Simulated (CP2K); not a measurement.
# Si2N2H7Cl (SMILES N[SiH2][SiH](N)Cl): PM6

Aim: the energy change on altering one bond length of Si2N2H7Cl at PM6, from 2 runs. 

The results are computed with CP2K 2026.2.

3 further runs of the same task are left out: 2 that didn't finish, 1 set aside as unsound or not needed.

### 1 The system as given

Si2N2H7Cl: 12 atoms, total charge 0, spin state singlet. As SMILES, `N[SiH2][SiH](N)Cl`. Geometry: a rough force-field guess. This is one conformer, not always the lowest.

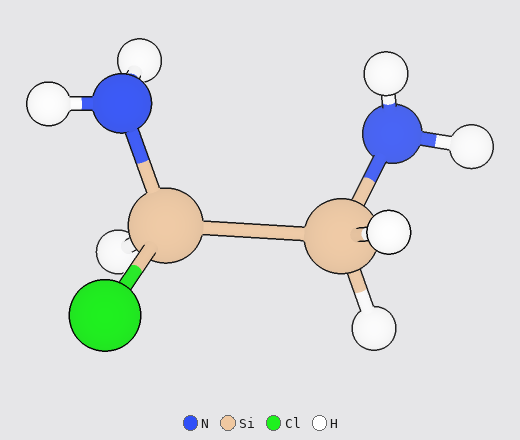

Viewed from a chosen angle; nitrogen blue, silicon light orange, chlorine green, hydrogen white.

### 2 A single-point energy at PM6

molecule.pdb

```
HETATM    1 N    MOL A   1      -1.500   0.606   1.334  1.00  0.00           N
HETATM    2 Si   MOL A   1      -0.741   1.110  -0.114  1.00  0.00          SI
HETATM    3 Si   MOL A   1       0.620  -0.581  -0.992  1.00  0.00          SI
HETATM    4 N    MOL A   1       1.538  -1.444   0.245  1.00  0.00           N
HETATM    5 Cl   MOL A   1       2.054   0.158  -2.284  1.00  0.00          CL
HETATM    6 H    MOL A   1      -0.859   0.535   2.060  1.00  0.00           H
HETATM    7 H    MOL A   1      -2.104   1.430   1.634  1.00  0.00           H
HETATM    8 H    MOL A   1      -1.747   1.537  -1.084  1.00  0.00           H
HETATM    9 H    MOL A   1       0.053   2.321   0.326  1.00  0.00           H
HETATM   10 H    MOL A   1      -0.126  -1.602  -1.690  1.00  0.00           H
HETATM   11 H    MOL A   1       0.773  -2.016   0.776  1.00  0.00           H
HETATM   12 H    MOL A   1       2.117  -2.107  -0.178  1.00  0.00           H
END
```

gas.inp

```
&GLOBAL
   PROJECT_NAME gas
   RUN_TYPE ENERGY
   PRINT_LEVEL MEDIUM
&END GLOBAL
&FORCE_EVAL
   METHOD QS
   &DFT
      CHARGE 0
      MULTIPLICITY 1
      &QS
         METHOD PM6
         EPS_DEFAULT 1.0E-10
         &SE
            &COULOMB
               CUTOFF [angstrom] 50
               RC_RANGE [angstrom] 0
            &END COULOMB
            &EXCHANGE
               CUTOFF [angstrom] 50
               RC_RANGE [angstrom] 0
            &END EXCHANGE
         &END SE
      &END QS
      &POISSON
         PERIODIC NONE
         POISSON_SOLVER ANALYTIC
      &END POISSON
      &SCF
         SCF_GUESS ATOMIC
         EPS_SCF 1.0E-07
         MAX_SCF 80
         ADDED_MOS 8
         &DIAGONALIZATION
            ALGORITHM STANDARD
         &END DIAGONALIZATION
         &MIXING
            METHOD DIRECT_P_MIXING
            ALPHA 0.4
         &END MIXING
      &END SCF
      &PRINT
         &MOMENTS
            PERIODIC F
            REFERENCE COM
            MAX_MOMENT 1
         &END MOMENTS
         &MO ON
            ENERGIES T
            OCCUPATION_NUMBERS T
            NDIGITS 6
            &EACH
               QS_SCF 0
            &END EACH
            ADD_LAST NUMERIC
         &END MO
         &HIRSHFELD OFF
         &END HIRSHFELD
      &END PRINT
   &END DFT
   &SUBSYS
      &CELL
         ABC [angstrom] 12.2 12.4 12.3
         PERIODIC NONE
      &END CELL
      &TOPOLOGY
         COORD_FILE_NAME molecule.pdb
         COORD_FILE_FORMAT PDB
         CONN_FILE_FORMAT OFF
         &CENTER_COORDINATES
         &END CENTER_COORDINATES
      &END TOPOLOGY
   &END SUBSYS
&END FORCE_EVAL
```

Command:

```sh
$ OMP_NUM_THREADS=1 cp2k.psmp -i gas.inp -o gas.out
```

The log of the run:

```text
CP2K| version string:                                       CP2K version 2026.2
 CP2K| Input file name                                                   gas.inp

 GLOBAL| Basis set file name                                           BASIS_SET
 GLOBAL| Potential file name                                           POTENTIAL
 GLOBAL| Coordinate file name                                       molecule.pdb
 GLOBAL| Method name                                                        CP2K
 GLOBAL| Project name                                                        gas
 GLOBAL| Run type                                                         ENERGY
 GLOBAL| FFT library                                                       FFTW3
 GLOBAL| Diagonalization library                                       ScaLAPACK
 GLOBAL| Global print level                                               MEDIUM
 GLOBAL| Total number of message passing processes                             1
 GLOBAL| Number of threads for this process                                    1
 GLOBAL| CPU model name                          AMD EPYC 7R43 64-Core Processor

 CELL| Volume [angstrom^3]:                                          1860.744000
 CELL| Vector a [angstrom]:      12.200     0.000     0.000   |a| =    12.200000
 CELL| Vector b [angstrom]:       0.000    12.400     0.000   |b| =    12.400000
 CELL| Vector c [angstrom]:       0.000     0.000    12.300   |c| =    12.300000
 CELL| Angle (b,c), alpha [degree]:                                    90.000000
 CELL| Angle (a,c), beta  [degree]:                                    90.000000
 CELL| Angle (a,b), gamma [degree]:                                    90.000000
 CELL| Numerically orthorhombic:                                             YES
 CELL| Periodicity                                                          NONE

                                   2008 - 2015

 SEMIEMPIRICAL|                             Coulomb Integral cutoff/taper values
 SEMIEMPIRICAL| Cutoff [a.u.]                                             94.486
 SEMIEMPIRICAL| Taper  [a.u.]                                             94.486
 SEMIEMPIRICAL| Range  [a.u.]                                              0.000

 SEMIEMPIRICAL|                            Exchange Integral cutoff/taper values
 SEMIEMPIRICAL| Cutoff [a.u.]                                             94.486
 SEMIEMPIRICAL| Taper  [a.u.]                                             94.486
 SEMIEMPIRICAL| Range  [a.u.]                                              0.000

 ATOMIC KIND INFORMATION

  1. Atomic kind: N                                     Number of atoms:       2

     Orbital Basis Set                                           Nitrogen_STO-6G

       Number of orbital shell sets:                                           2
       Number of orbital shells:                                               2
       Number of primitive Cartesian functions:                               12
       Number of Cartesian basis functions:                                    4
       Number of spherical basis functions:                                    4
       Norm type:                                                              2

     AE Potential information for                                       Nitrogen
       Gaussian exponent of the core charge distribution:               3.555556
       Electronic configuration (s p d ...):                       2   3   0   0

  2. Atomic kind: SI                                    Number of atoms:       2

     Orbital Basis Set                                            Silicon_STO-6G

       Number of orbital shell sets:                                           3
       Number of orbital shells:                                               3
       Number of primitive Cartesian functions:                               18
       Number of Cartesian basis functions:                                   10
       Number of spherical basis functions:                                    9
       Norm type:                                                              2

     AE Potential information for                                        Silicon
       Gaussian exponent of the core charge distribution:               1.623245
       Electronic configuration (s p d ...):                       2   2   0   0

  3. Atomic kind: CL                                    Number of atoms:       1

     Orbital Basis Set                                           Chlorine_STO-6G

       Number of orbital shell sets:                                           3
       Number of orbital shells:                                               3
       Number of primitive Cartesian functions:                               18
       Number of Cartesian basis functions:                                   10
       Number of spherical basis functions:                                    9
       Norm type:                                                              2

     AE Potential information for                                       Chlorine
       Gaussian exponent of the core charge distribution:               2.040608
       Electronic configuration (s p d ...):                       2   5   0   0

  4. Atomic kind: H                                     Number of atoms:       7

     Orbital Basis Set                                           Hydrogen_STO-6G

       Number of orbital shell sets:                                           1
       Number of orbital shells:                                               1
       Number of primitive Cartesian functions:                                6
       Number of Cartesian basis functions:                                    1
       Number of spherical basis functions:                                    1
       Norm type:                                                              2

     AE Potential information for                                       Hydrogen
       Gaussian exponent of the core charge distribution:              12.500000
       Electronic configuration (s p d ...):                       1   0   0   0

 MOLECULE KIND INFORMATION

 All atoms are their own molecule, skipping detailed information

 TOTAL NUMBERS AND MAXIMUM NUMBERS

  Total number of            - Atomic kinds:                                   4
                             - Atoms:                                         12
                             - Shell sets:                                    20
                             - Shells:                                        20
                             - Primitive Cartesian functions:                120
                             - Cartesian basis functions:                     45
                             - Spherical basis functions:                     42

  Maximum angular momentum of the orbital basis functions:                     2

 MODULE QUICKSTEP: ATOMIC COORDINATES IN ANGSTROM

   Atom Kind Element         X             Y             Z       Z(eff)     Mass
      1    1 N     7      4.593500      6.699000      7.596000   5.0000  14.0067
      2    2 SI   14      5.352500      7.203000      6.148000   4.0000  28.0855
      3    2 SI   14      6.713500      5.512000      5.270000   4.0000  28.0855
      4    1 N     7      7.631500      4.649000      6.507000   5.0000  14.0067
      5    3 CL   17      8.147500      6.251000      3.978000   7.0000  35.4530
      6    4 H     1      5.234500      6.628000      8.322000   1.0000   1.0079
      7    4 H     1      3.989500      7.523000      7.896000   1.0000   1.0079
      8    4 H     1      4.346500      7.630000      5.178000   1.0000   1.0079
      9    4 H     1      6.146500      8.414000      6.588000   1.0000   1.0079
     10    4 H     1      5.967500      4.491000      4.572000   1.0000   1.0079
     11    4 H     1      6.866500      4.077000      7.038000   1.0000   1.0079
     12    4 H     1      8.210500      3.986000      6.084000   1.0000   1.0079

 SCF PARAMETERS         Density guess:                                    ATOMIC
                        --------------------------------------------------------
                        max_scf:                                              80
                        max_scf_history:                                       0
                        max_diis:                                              4
                        --------------------------------------------------------
                        eps_scf:                                        1.00E-07
                        eps_scf_history:                                0.00E+00
                        eps_diis:                                       1.00E-01
                        eps_eigval:                                     1.00E-05
                        --------------------------------------------------------
                        level_shift [a.u.]:                             0.000000
                        added MOs                                         8    0
                        --------------------------------------------------------
                        Mixing method:                           DIRECT_P_MIXING
                        --------------------------------------------------------
                        No outer SCF

 PW_GRID| Information for grid number                                          1
 PW_GRID| Cutoff [a.u.]                                                      1.0
 PW_GRID| spherical cutoff:                                                   NO
 PW_GRID|   Bounds   1             -6       5                Points:          12
 PW_GRID|   Bounds   2             -6       5                Points:          12
 PW_GRID|   Bounds   3             -6       5                Points:          12
 PW_GRID| Volume element (a.u.^3)   7.267         Volume (a.u.^3)     12556.9231
 PW_GRID| Grid span                                                    FULLSPACE

 POISSON| Solver                                                        ANALYTIC
 POISSON| Periodicity                                                       NONE

 Extrapolation method: initial_guess

 Number of electrons:                                                         32
 Number of occupied orbitals:                                                 16
 Number of molecular orbitals:                                                24

 Number of orbital functions:                                                 42
 Number of independent orbital functions:                                     42

 SCF WAVEFUNCTION OPTIMIZATION

  Step     Update method      Time    Convergence         Total energy    Change
  ------------------------------------------------------------------------------
     1 P_Mix/Diag. 0.40E+00    0.0     0.65077932       -24.5590813491 -2.46E+01
     2 P_Mix/Diag. 0.40E+00    0.0     0.39764240       -26.8343614124 -2.28E+00
     3 P_Mix/Diag. 0.40E+00    0.0     0.23918043       -28.4852381623 -1.65E+00
     4 P_Mix/Diag. 0.40E+00    0.0     0.14243465       -29.5890682706 -1.10E+00
     5 P_Mix/Diag. 0.40E+00    0.0     0.08395207       -30.2971916086 -7.08E-01
     6 DIIS/Diag.  0.60E-02    0.0     0.13312770       -30.7413308044 -4.44E-01
     7 P_Mix/Diag. 0.40E+00    0.0     0.00556320       -31.4531800266 -7.12E-01
     8 DIIS/Diag.  0.39E-03    0.0     0.00691017       -31.4532377883 -5.78E-05
     9 DIIS/Diag.  0.79E-03    0.0     0.00325194       -31.4533990683 -1.61E-04
    10 DIIS/Diag.  0.12E-02    0.0     0.00174093       -31.4533542634  4.48E-05
    11 DIIS/Diag.  0.76E-03    0.0     0.00265633       -31.4533861919 -3.19E-05
    12 DIIS/Diag.  0.11E-02    0.0     0.00863554       -31.4533348337  5.14E-05
    13 DIIS/Diag.  0.28E-04    0.0     0.00018690       -31.4534336187 -9.88E-05
    14 DIIS/Diag.  0.13E-04    0.0     0.00005231       -31.4534337155 -9.69E-08
    15 DIIS/Diag.  0.37E-05    0.0     0.00002145       -31.4534337266 -1.11E-08
    16 DIIS/Diag.  0.21E-05    0.0     0.00001743       -31.4534337278 -1.16E-09
    17 DIIS/Diag.  0.38E-06    0.0     0.00000253       -31.4534337281 -2.76E-10
    18 DIIS/Diag.  0.17E-06    0.0     0.00000040       -31.4534337281 -6.13E-12
    19 DIIS/Diag.  0.14E-06    0.0     0.00000064       -31.4534337281 -9.31E-13
    20 DIIS/Diag.  0.79E-07    0.0     0.00000021       -31.4534337281 -7.11E-13
    21 DIIS/Diag.  0.71E-07    0.0     0.00000031       -31.4534337281 -1.42E-13
    22 DIIS/Diag.  0.74E-07    0.0     0.00000018       -31.4534337281  0.00E+00
    23 DIIS/Diag.  0.59E-07    0.0     0.00000014       -31.4534337281 -1.07E-13
    24 DIIS/Diag.  0.47E-07    0.0     0.00000007       -31.4534337281 -5.68E-14

  *** SCF run converged in    24 steps ***

  Core-core repulsion energy [eV]:                           1955.63734462679145
  Core Hamiltonian energy [eV]:                             -1360.21606971782285
  Two-electron integral energy [eV]:                        -2902.62546738018864
  Electronic energy [eV]:                                   -2811.52880340791717

  Total energy [eV]:                                         -855.89145878112561

  Atomic reference energy [eV]:                               854.67088249665233
  Heat of formation [kcal/mol]:                               -28.14716002067433

 MO| EIGENVALUES AND OCCUPATION NUMBERS
 MO|
 MO|  Index      Eigenvalue [a.u.]        Eigenvalue [eV]             Occupation
 MO|      1              -1.151164             -31.324753               2.000000
 MO|      2              -1.123796             -30.580039               2.000000
 MO|      3              -0.961510             -26.164014               2.000000
 MO|      4              -0.690854             -18.799080               2.000000
 MO|      5              -0.634749             -17.272397               2.000000
 MO|      6              -0.611745             -16.646415               2.000000
 MO|      7              -0.595941             -16.216380               2.000000
 MO|      8              -0.513267             -13.966718               2.000000
 MO|      9              -0.505946             -13.767483               2.000000
 MO|     10              -0.466218             -12.686446               2.000000
 MO|     11              -0.431698             -11.747100               2.000000
 MO|     12              -0.424740             -11.557759               2.000000
 MO|     13              -0.418546             -11.389209               2.000000
 MO|     14              -0.375495             -10.217744               2.000000
 MO|     15              -0.371776             -10.116544               2.000000
 MO|     16              -0.318540              -8.667925               2.000000
 MO|     17              -0.031361              -0.853380               0.000000
 MO|     18              -0.011691              -0.318117               0.000000
 MO|     19               0.011796               0.320990               0.000000
 MO|     20               0.020722               0.563882               0.000000
 MO|     21               0.033759               0.918635               0.000000
 MO|     22               0.038345               1.043411               0.000000
 MO|     23               0.039927               1.086465               0.000000
 MO|     24               0.058609               1.594830               0.000000
 MO| Sum:                                                              32.000000
 MO| E(Fermi):           -0.318540 a.u.         -8.667925 eV
 MO| Band gap:            0.287179 a.u.          7.814545 eV

 POPULATION ANALYSIS

  # Atom   Element   Kind        Atomic population                    Net charge
       1      N         1                 5.645584                     -0.645584
       4      N         1                 5.642366                     -0.642366
       2      SI        2                 3.727132                      0.272868
       3      SI        2                 3.608639                      0.391361
       5      CL        3                 7.243387                     -0.243387
       6      H         4                 0.767943                      0.232057
       7      H         4                 0.757457                      0.242543
       8      H         4                 1.023257                     -0.023257
       9      H         4                 1.032581                     -0.032581
      10      H         4                 1.026851                     -0.026851
      11      H         4                 0.755367                      0.244633
      12      H         4                 0.769436                      0.230564
 # Total charge                          32.000000                     -0.000000

 SE_DIPOLE| Dipole type                                             non-periodic
 SE_DIPOLE| Moment [a.u.]           0.64998168       0.18805339      -0.60397472
 SE_DIPOLE| Moment [Debye]          1.65208848       0.47798400      -1.53515047
 SE_DIPOLE| Derivative [a.u.]       0.00000000       0.00000000       0.00000000

 ENERGY| Total FORCE_EVAL ( QS ) energy [hartree]            -31.453433728064795

 MEMORY| Estimated peak process memory [MiB]                                 188

 -------------------------------------------------------------------------------
 ----                             MULTIGRID INFO                            ----
 -------------------------------------------------------------------------------
 total grid count     :          2970              cutoff [a.u.]            1.00

 -------------------------------------------------------------------------------
 -                                                                             -
 -                                T I M I N G                                  -
 -                                                                             -
 -------------------------------------------------------------------------------
 SUBROUTINE                       CALLS  ASD         SELF TIME        TOTAL TIME
                                MAXIMUM       AVERAGE  MAXIMUM  AVERAGE  MAXIMUM
 CP2K                                 1  1.0    0.005    0.005    0.086    0.086
 qs_energies                          1  2.0    0.000    0.000    0.071    0.071
 scf_env_do_scf                       1  3.0    0.000    0.000    0.068    0.068
 scf_env_do_scf_inner_loop           24  4.0    0.001    0.001    0.068    0.068
 qs_scf_new_mos                      24  5.0    0.000    0.000    0.047    0.047
 calculate_dm_sparse                 24  6.0    0.000    0.000    0.024    0.024
 cp_dbcsr_plus_fm_fm_t               24  7.0    0.000    0.000    0.024    0.024
 dbcsr_multiply_generic              24  8.0    0.001    0.001    0.018    0.018
 qs_ks_update_qs_env                 24  5.0    0.000    0.000    0.018    0.018
 rebuild_ks_matrix                   24  6.0    0.000    0.000    0.017    0.017
 build_se_fock_matrix                24  7.0    0.000    0.000    0.017    0.017
 eigensolver_simple                  24  6.0    0.001    0.001    0.011    0.011
 build_fock_matrix_coulomb           24  8.0    0.005    0.005    0.010    0.010
 make_m2s                            48  9.0    0.001    0.001    0.010    0.010
 cp_fm_syevd                         24  7.0    0.000    0.000    0.009    0.009
 -------------------------------------------------------------------------------

 -------------------------------------------------------------------------------
```

Run time: 1.3 s. Hardware: 1 thread of AMD EPYC 7R43 (Zen 3), shared host; peak memory 0.18 GiB.

(Part 1 of 2 ends here.)
